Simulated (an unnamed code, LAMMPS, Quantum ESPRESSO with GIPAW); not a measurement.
# Si3Al4Sr2K4O16: predicting 29Si and 87Sr parameters site by site

The model is an aluminosilicate glass of 29 atoms, Si3Al4Sr2K4O16, relaxed by DFT.

```
Si Al Sr K O
1.0
     7.71202    0.00000    0.00000
     0.00000    7.71202    0.00000
     0.00000    0.00000    7.71202
Si Al Sr K O
3 4 2 4 16
Direct
  0.24699 0.71689 0.07183
  0.48361 0.04654 0.08609
  0.07251 0.84954 0.73221
  0.76668 0.10417 0.80498
  0.12872 0.55866 0.41638
  0.77345 0.38631 0.52590
  0.46575 0.43590 0.23989
  0.89318 0.16374 0.23432
  0.80702 0.56662 0.95920
  0.75820 0.78649 0.44674
  0.40392 0.12966 0.49448
  0.44598 0.72602 0.69478
  0.20624 0.30876 0.84016
  0.55251 0.04882 0.88500
  0.14955 0.69998 0.87956
  0.73736 0.16539 0.58426
  0.42086 0.59180 0.06890
  0.63490 0.98536 0.21749
  0.87156 0.25488 0.94359
  0.71100 0.53764 0.67766
  0.34581 0.49356 0.42471
  0.68557 0.42416 0.30255
  0.09381 0.64916 0.20226
  0.30625 0.91759 0.10834
  0.99487 0.38148 0.45421
  0.87432 0.89196 0.80131
  0.19854 0.00959 0.71304
  0.07408 0.73294 0.55398
  0.39898 0.23551 0.14491
```

Atoms are numbered through the whole cell, in this order.

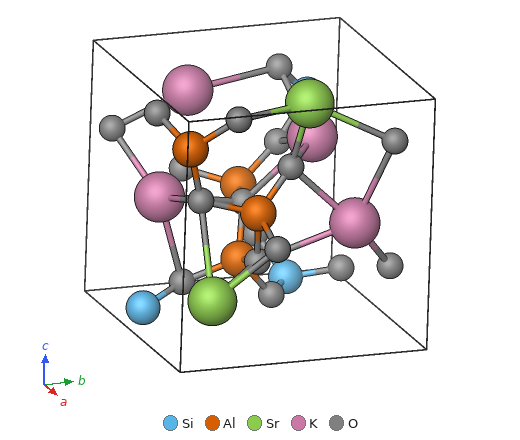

The relaxed model (silicon blue, aluminium orange, strontium green, potassium pink, oxygen grey). Some periodic images of atoms are drawn too.

```tsv
atom	surroundings	further	mean bond (Å)	bridge angle (°)
Si1	Q4	next 2 Al, 2 Si	1.649	130
Si2	Q3	next 2 Al, 1 Si	1.654	136
Si3	Q3	next 2 Al, 1 Si	1.649	139
Sr8	Sr[5]	-	2.574	-
Sr9	Sr[7]	-	2.798	-
```

Estimate the calculated NMR parameters of the sites listed (PBE; shieldings by GIPAW, field gradients by a separate PAW run).

Reference lines, from the same functional and files: 29Si: δ = (307.4 − σ) / 1.249, zero at TMS, fitted to 10 measured sites in Al2Si2O5(OH)4, Al2SiO5, BaSiO3, Li2Si2O5, LiAlSi2O6, Mg3Si4O10(OH)2, SiO2, SrLi2SiO4 and Zn4Si2O7(OH)2·H2O, with a scatter of 1.5 ppm (standard error over the points kept). Those crystals were relaxed in atoms and cell by the unnamed code on the PAW set used for this model (soft_2). The σ that goes into the line is σ_iso plus the shape term of a spherical sample, 7.8 ppm here. The silicon line rests on four-coordinate oxides alone.

σ_iso holds no macroscopic shape term. C_Q is for 87Sr.

```tsv
atom	σ_iso (ppm)	span (ppm)	δ_iso (ppm)	C_Q (MHz)	η_Q
Si1	404.4	43.8	-83.9	-	-
Si2	403.5	80.2	-83.2	-	-
Si3	404.9	136.7	-84.3	-	-
Sr8	2886	336	-	75.3	0.91
Sr9	2970	159	-	69.2	0.48
```

The mean 29Si shift doesn't fall clearly at every step from Q3 to Q4 here (-0.2 ppm per bridge), as the usual order would have it; the classes hold few atoms. The shares of structural units belong to this one small cell, cooled at 20 K/ps, and are not those of a real glass; strain and the lack of motion tend to raise C_Q of tetrahedral and modifier sites. The response used a single k-point, (¼, ¼, ¼). In tests on three oxide cells of about 25 atoms that left errors of 1 to 3.5 ppm on Si and Al, under 1 ppm on B, Li and H and 5 to 12 ppm on O (r.m.s., against a shifted 2×2×2 mesh); other nuclei were not tested. Spans missed by up to 10 ppm on Si and Al and by tens of ppm on O, so none are given for anions.

Wall times in the study that this comes from, which may hold more runs than are used here (PBE, K4Sr2Al4Si3O16, 29 atoms, k-mesh 1×1×1, cutoff 50 Ry), all on 4 MPI ranks of Arm Neoverse V2, shared host:

| program | run | wall time |
| --- | --- | --- |
| Quantum ESPRESSO's pw.x | SCF | 2.3 min |
| Quantum ESPRESSO's gipaw.x | NMR shieldings | 11 min |

Each time is that of one step. Some steps read the files of earlier runs, which need not all be listed here.

[Logs are printed without paths, hosts, clocks, repeated set-up lines and the standing remarks that a program may print on its own settings, such as how far it seeks lower states.]

[Hosts, paths, dates, database ids (printed as entryN), source tags and the programs' standing remarks are cut or masked in the printed files.]

[Where a shifted k mesh is named, it is that of the shielding runs; field gradients and relaxations by the unnamed code can have run on the unshifted mesh.]

[This study's Quantum ESPRESSO runs used a patched development version (8.0dev).]
